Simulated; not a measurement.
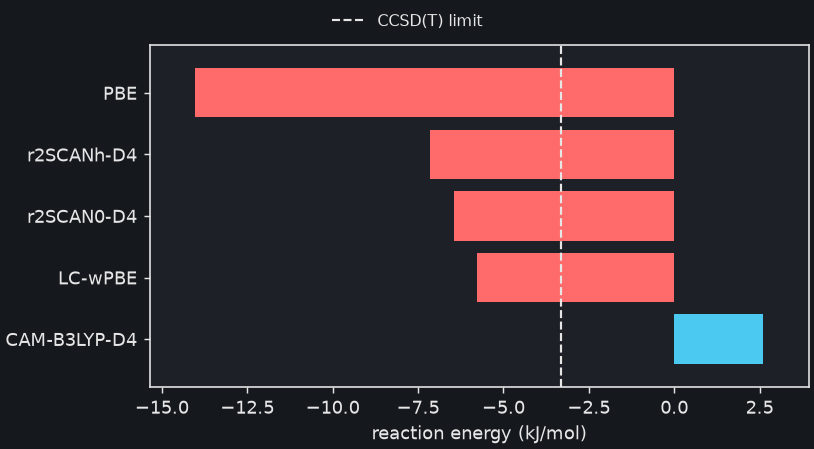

Electronic reaction energy of C₂H₉NOSi (CN[SiH](C)O) + H₂S (S) → CH₆OSSi (C[SiH](O)S) + CH₅N (CN) (SMILES in brackets) at several levels (functionals in def2-TZVPP unless a basis is named), isolated molecules at PBE0-D4 triple-zeta geometries, minima by their frequencies, no zero-point or thermal terms. The line is frozen-core CCSD(T) at the basis limit (MP2 extrapolated from triple and quadruple zeta, plus CCSD(T) less MP2 in a smaller set). No dispersion term is added to PBE and LC-wPBE.

> What range do the values span, the line included?

From −14.0 kJ/mol (PBE) to 2.6 kJ/mol (CAM-B3LYP-D4).

> Give the values.

| level | kJ/mol | less CCSD(T) limit |
| --- | --- | --- |
| PBE | −14.0 | −10.7 |
| r2SCANh-D4 | −7.2 | −3.8 |
| r2SCAN0-D4 | −6.5 | −3.1 |
| LC-wPBE | −5.8 | −2.4 |
| CAM-B3LYP-D4 | 2.6 | 5.9 |
| CCSD(T) limit | −3.3 | 0.0 |

Caveats: one conformer of each flexible molecule.
